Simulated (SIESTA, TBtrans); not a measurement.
# Transport through 6 layers of VN(001) between V(100) leads (relaxed at zero bias, lead layers held), part 3 of 3

A study of how the conductance of 6 layers of VN(001) between V(100) leads (relaxed at zero bias, lead layers held) changes with the level of theory. The current runs along the third cell vector; the first and last atoms are layers of the leads.

SIESTA 5.4.2 and TBtrans 5.4.2; PBE, numerical atomic orbitals (DZP), PseudoDojo norm-conserving files converted to PSML; other levels are named step by step (the session's first sound run).

So far, conductance (G₀): step 5 (transmission at zero bias, case PBE, DZP, periodic) 0.324. Also open channels of the lead: step 5 2.54.

**6. The junction at zero bias, case basis SZP**

This step: PBE, numerical atomic orbitals (SZP), PseudoDojo norm-conserving files converted to PSML; periodic run of the junction (SIESTA 5.4.2).

Changed here: basis SZP. A smaller basis is cheaper as a rule and a larger one more complete; the conductance shows what that is worth. The electrode was run again at this level first.

Input file DEV.fdf:

```
SystemLabel DEV
NumberOfAtoms 28
NumberOfSpecies 2
%block ChemicalSpeciesLabel
  1 23 V
  2 7 N
%endblock ChemicalSpeciesLabel
LatticeConstant 1.0 Ang
%block LatticeVectors
  2.990000 0.000000 0.000000
  0.000000 2.990000 0.000000
  0.000000 0.000000 36.775000
%endblock LatticeVectors
AtomicCoordinatesFormat Ang
%block AtomicCoordinatesAndAtomicSpecies
  0.000000 0.000000 0.747500 1
  1.495000 1.495000 2.242500 1
  0.000000 0.000000 3.737500 1
  1.495000 1.495000 5.232500 1
  0.000000 0.000000 6.727500 1
  1.495000 1.495000 8.222500 1
  -0.000000 -0.000000 9.762064 1
  1.495000 1.495000 11.251596 1
  1.495000 1.495000 13.160604 2
  -0.000000 0.000000 13.270366 1
  0.000000 0.000000 15.282459 2
  1.495000 1.495000 15.174716 1
  1.495000 1.495000 17.299081 2
  -0.000000 0.000000 17.450939 1
  -0.000000 -0.000000 19.476011 2
  1.495000 1.495000 19.323991 1
  1.495000 1.495000 21.492751 2
  0.000000 -0.000000 21.600339 1
  0.000000 -0.000000 23.614411 2
  1.495000 1.495000 23.504413 1
  -0.000000 0.000000 25.522887 1
  1.495000 1.495000 27.012729 1
  0.000000 0.000000 28.552500 1
  1.495000 1.495000 30.047500 1
  0.000000 0.000000 31.542500 1
  1.495000 1.495000 33.037500 1
  0.000000 0.000000 34.532500 1
  1.495000 1.495000 36.027500 1
%endblock AtomicCoordinatesAndAtomicSpecies
XC.Functional GGA
XC.Authors PBE
PAO.BasisSize SZP
PAO.EnergyShift 0.01 Ry
PAO.SplitNorm 0.15
Mesh.Cutoff 300 Ry
ElectronicTemperature 300 K
Spin non-polarized
MaxSCFIterations 200
SCF.MustConverge true
SCF.DM.Tolerance 0.0001
SCF.H.Tolerance 0.001 eV
SCF.Mixer.Method Pulay
SCF.Mixer.Weight 0.05
SCF.Mixer.History 10
WriteMullikenPop 1
%block kgrid.MonkhorstPack
  10 0 0 0.0
  0 10 0 0.0
  0 0 2 0.0
%endblock kgrid.MonkhorstPack
%block TS.Elecs
  Left
  Right
%endblock TS.Elecs
%block TS.Elec.Left
  HS ELEC.TSHS
  DM-init bulk
  chemical-potential Left
  semi-inf-direction -A3
  electrode-position 1
  bulk true
  Eta 0.0001 eV
  Out-of-core true
  tbt.Out-of-core false
%endblock TS.Elec.Left
%block TS.Elec.Right
  HS ELEC.TSHS
  DM-init bulk
  chemical-potential Right
  semi-inf-direction +A3
  electrode-position end -1
  bulk true
  Eta 0.0001 eV
  Out-of-core true
  tbt.Out-of-core false
%endblock TS.Elec.Right
%block TS.ChemPots
  Left
  Right
%endblock TS.ChemPots
%block TS.ChemPot.Left
  mu V/2
  contour.eq
    begin
      C-Left
      T-Left
    end
%endblock TS.ChemPot.Left
%block TS.Contour.C-Left
  part circle
  from -90.0 eV + V/2 to -10 kT + V/2
  points 40
  method g-legendre
%endblock TS.Contour.C-Left
%block TS.Contour.T-Left
  part tail
  from prev to inf
  points 10
  method g-fermi
%endblock TS.Contour.T-Left
%block TS.ChemPot.Right
  mu -V/2
  contour.eq
    begin
      C-Right
      T-Right
    end
%endblock TS.ChemPot.Right
%block TS.Contour.C-Right
  part circle
  from -90.0 eV - V/2 to -10 kT - V/2
  points 40
  method g-legendre
%endblock TS.Contour.C-Right
%block TS.Contour.T-Right
  part tail
  from prev to inf
  points 10
  method g-fermi
%endblock TS.Contour.T-Right
TS.Elecs.Neglect.Principal true
TS.Contours.Eq.Pole 2.5 eV
%block TS.Contours.nEq
  neq
%endblock TS.Contours.nEq
%block TS.Contour.nEq.neq
  part line
  from -|V|/2 - 5 kT to |V|/2 + 5 kT
  delta 0.02 eV
  method mid-rule
%endblock TS.Contour.nEq.neq
Diag.ParallelOverK true
SaveElectrostaticPotential true
DM.UseSaveDM true
SolutionMethod diagon
TS.HS.Save true
```

On the command line:

```sh
OMP_NUM_THREADS=1 mpirun -n 4 siesta DEV.fdf > szp.scf0.out
```

Output:

```text
[...]
initatomlists: Number of atoms, orbitals, and projectors:     28   340   444
siesta: k-grid: Number of k-points = 116
Attempting to read DM from file... Failed...
InitMesh: MESH = 32 x 32 x 384 = 393216
[...]
iscf     Eharris(eV)        E_KS(eV)     FreeEng(eV)     dDmax    Ef(eV) dHmax(eV)
[...]
scf:   54   -45867.676755   -45867.676756   -45867.751208  0.000019 -5.710619  0.001486
   scf:   55   -45867.676757   -45867.676756   -45867.751208  0.000008 -5.710621  0.001654
   scf:   56   -45867.676757   -45867.676757   -45867.751208  0.000009 -5.710634  0.001016
   scf:   57   -45867.676757   -45867.676757   -45867.751208  0.000010 -5.710643  0.000564
[...]
SCF Convergence by DM+H criterion
max |DM_out - DM_in|         :     0.0000104446
max |H_out - H_in|      (eV) :     0.0005642661
SCF cycle converged after 57 iterations
siesta:         Total =  -45867.676757
siesta:         Fermi =      -5.710643
Job completed
```

Run time: 9.5 min. Hardware: 4 MPI ranks of Arm Neoverse N1, shared host; peak memory 1.1 GiB.

Numbers from this step:

* free energy: -45867.7512 eV
* Fermi energy: -5.711 eV
* orbitals: 340
* lead step: 0.01903 eV

The potential energy less E_F, planar mean oscillates, so the rows of the table below give means over windows of 5 Å about each position, cut where the curve ends. Its first 14 maxima inside the range that stand out by 2 % of the span (Å: eV): 1.4: -6.52, 3.0: -6.41, 4.5: -6.41, 6.0: -6.51, 7.5: -6.40, 9.0: -5.78, 10.5: -6.54, 12.3: -2.10, 14.3: -3.79, 16.3: -1.25, 18.4: -4.04, 20.5: -1.25, 22.6: -3.79, 24.5: -2.10. Its first 14 minima: 0.8: -21.0, 2.2: -20.9, 3.8: -20.3, 5.3: -20.9, 6.7: -21.0, 8.2: -20.9, 9.8: -20.9, 11.2: -20.9, 13.2: -30.0, 15.2: -29.9, 17.4: -29.7, 19.3: -29.7, 21.5: -29.9, 23.6: -30.0.

Electrostatic, planar mean. The potential energy less E_F, planar mean by z; means over each step:

```tsv
z (Å)	potential energy less E_F, planar mean (eV)
0	-13.6
5	-12.7
10	-11.8
15	-14.2
20	-13.4
25	-12.9
30	-12.4
35	-13.5
```

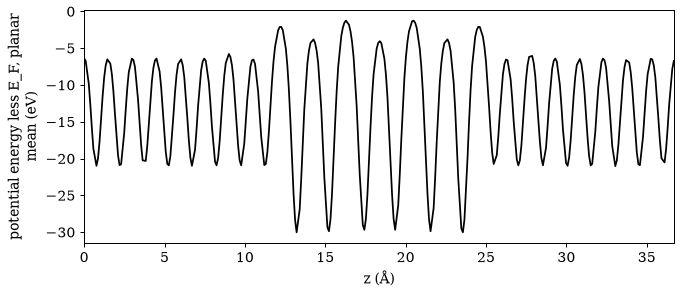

Potential energy less E_F, planar mean against z.

Counted from each run's Fermi level, the end layer's on-site energies lie 0.019 eV from those of the bulk electrode, a small step on average.

**7. T(E) at 0 V, case basis SZP**

This step: PBE, numerical atomic orbitals (SZP), PseudoDojo norm-conserving files converted to PSML; Hamiltonian of the periodic cell between leads' self-energies (TBtrans 5.4.2).

Input file TBT.fdf:

```
TS.Voltage 0 eV
TBT.HS DEV.TSHS
%block TBT.k
  18 0 0 0.0
  0 18 0 0.0
  0 0 1 0.0
%endblock TBT.k
%block TBT.Contour.line
  from -1.02 eV to 1.02 eV
  delta 0.04 eV
  method mid-rule
%endblock TBT.Contour.line
TBT.T.Bulk true
TBT.DOS.Gf true
TBT.T.Eig 0
TBT.Elecs.Eta 0.0001 eV
%include DEV.fdf
```

On the command line:

```sh
OMP_NUM_THREADS=1 mpirun -n 4 tbtrans TBT.fdf > szp.tbt0.out
```

Output:

```text
[set-up: chosen lines alone; mixer, timer, moment and ruler lines and repeats of a warning are left out throughout]
                           *  WELCOME TO TBtrans  *
reinit: Reading from file TBT.fdf
reinit: System Label: DEV
tbt: Number of transport k-points = 164
tbt: Electronic temperature (reference)             =  300.0000 K
tbt: No applied bias
tbt:           >> Electrodes <<
tbt: >> Left
tbt:   Chemical shift                               =    0.000000 eV
tbt:   Electronic temperature                       =  300.000000 K
[...]
tbt:   Chemical shift                               =    0.000000 eV
tbt:   Electronic temperature                       =  300.000000 K
tbt:   Electrode self-energy imaginary Eta          =  0.1000E-03 eV
ts:              >> TBtrans contour <<
 Left principal cell is perfect!
 Right principal cell is perfect!
Region (16): [A]-device
  [ 7 -- 22 ]
  [ 1 -- 6 ]
  [ 23 -- 28 ]
  [ 18 -- 22 ]
Region (3): [TRI] device region
tbt: [memory] sum of electrode and sparse: 8.770 MB
tbt: Estimated file size of DEV.TBT.nc: 10.955 MB
[...]
Currents (ensure entire Fermi function window):
Left -> Right, V [V] / I [A]:  0.00000     V /  0.00000     A
Left -> Right, V [V] / P [W]:  0.00000     V /  0.00000     W
```

Elapsed: 3.1 min, on 4 MPI ranks; peak memory 0.21 GiB.

Numbers from this step:

```
transmission at the Fermi level : 0.2892
open channels of the lead       : 2.562
conductance                     : 0.3064 G₀
conductance per area            : 2.66e14 S/m²
```

One spin. Table of transmission by energy, zero at the Fermi level:

```tsv
energy (eV)	transmission
-1.000	0.298
-0.840	0.278
-0.720	0.345
-0.680	0.286
-0.520	0.273
-0.400	0.301
-0.240	0.315
-0.120	0.347
-0.080	0.304
0.000	0.289
0.080	0.389
0.240	0.341
0.280	0.372
0.360	0.365
0.400	0.290
0.520	0.154
0.680	0.201
0.840	0.135
1.000	0.183
```

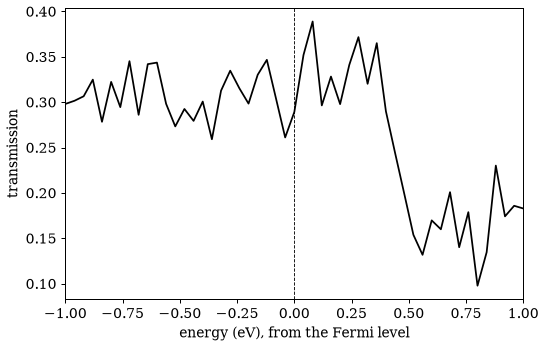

Transmission against energy.

The conductance is 0.306 G0, 5.4 % under that of the case PBE, DZP, periodic. The layers next to the electrodes carry up to 3.0 times the density of states of their neighbours, as a mean over the energy window, which a clean join to the bulk electrodes would not give, so these densities of states aren't the junction's own. In two junctions of this kind that were run again with their own Hamiltonian in the electrode layers, the excess vanished and the conductance moved by 4 and 5 % (one of them with a smaller broadening too); single k-points can move more. Per area that is a resistance of 0.00377 Ω µm², or 3.31 fΩ m² once the contact resistance of the lead's 2.504 channels (thermal mean) is taken off.

**8. Levels compared**

This step: transmission of one junction over levels of basis, functional and code, with cost (SIESTA post-processed).

The levels are set side by side. They share one geometry, unless a row names other leads, so they differ by the settings that each row names.

Times from shared hosts. Ladder, by row:

```tsv
level	program	T at E_F, sum over listed spins	conductance (G0)	r.m.s. of T(E) from the first row	core-minutes, all zero-bias steps
PBE, DZP, periodic	TBtrans	0.3376	0.3239	0	118.4
basis SZP	TBtrans	0.2892	0.3064	0.0362	52.14
```

1e-10 stands for smaller values and for energies where a level's lead has no channel. Transmission against energy, zero at the Fermi level:

```tsv
energy (eV)	PBE, DZP, periodic	basis SZP
-1.000	0.265	0.298
-0.880	0.275	0.325
-0.760	0.293	0.295
-0.640	0.341	0.342
-0.520	0.265	0.273
-0.400	0.251	0.301
-0.280	0.303	0.335
-0.160	0.327	0.330
-0.040	0.276	0.261
0.000	0.338	0.289
0.040	0.354	0.352
0.080	0.379	0.389
0.160	0.304	0.328
0.240	0.367	0.341
0.280	0.318	0.372
0.360	0.319	0.365
0.400	0.267	0.290
0.520	0.164	0.154
0.640	0.196	0.160
0.760	0.133	0.179
0.880	0.142	0.230
1.000	0.196	0.183
```

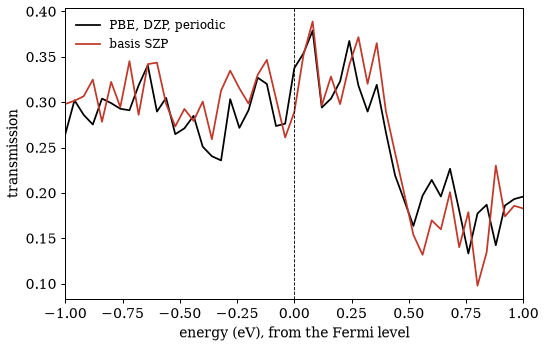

Transmission, plotted against energy.

**9. What came out**

```
conductance, PBE, DZP, periodic                                                      : 0.324 G₀
conductance, basis SZP                                                               : 0.306 G₀
largest force component left on a free atom in the relaxation shown, at its settings : 0.0850 eV/Å
```

The conductance is 0.324 G0 by PBE, DZP, periodic and spans 0.306 (basis SZP) to 0.324 G0 (PBE, DZP, periodic) over the 2 levels of the ladder counted here; side tests aren't counted. So the choice hardly matters here. In the case PBE, DZP, periodic the junction passes 13 % of what the lead's channels allow. Among rungs that give a conductance the cost spans 52 to 118 core-minutes on shared hosts, where costs within about 30 % count as alike and the number of cycles enters too; among the ladder's rungs the cheapest within 10 % of the conductance by PBE, DZP, periodic is basis SZP, a match at the Fermi level that need not hold over the whole curve. In the case basis SZP T(E) doesn't run one way near the Fermi level; it lies from 0.26 to 0.39 within 0.08 eV. The transverse mesh and the energy step were not refined, so the conductance is not shown to be converged. The join to the bulk electrodes is poor in 1 of the transmission runs shown, as the density of states beside them shows, so differences of a few per cent between cases aren't significant. The film is strained to the lead's lattice, with one termination and registry. Of the session's 8 records, 1 is not shown: repeated electrode runs and relaxations, cycles of the same form as earlier ones, some side tests of settings, or summaries that rest on unsound runs.

[Logs are printed without paths, hosts, clocks, repeated set-up lines and the standing remarks that a program may print on its own settings, such as how far it seeks lower states.]

[Hosts, paths, dates, database ids (printed as entryN), source tags and the programs' standing remarks are cut or masked in the printed files.]

[The hand estimate by Mott's formula is printed only where it lies within 25 % of the full integral.]
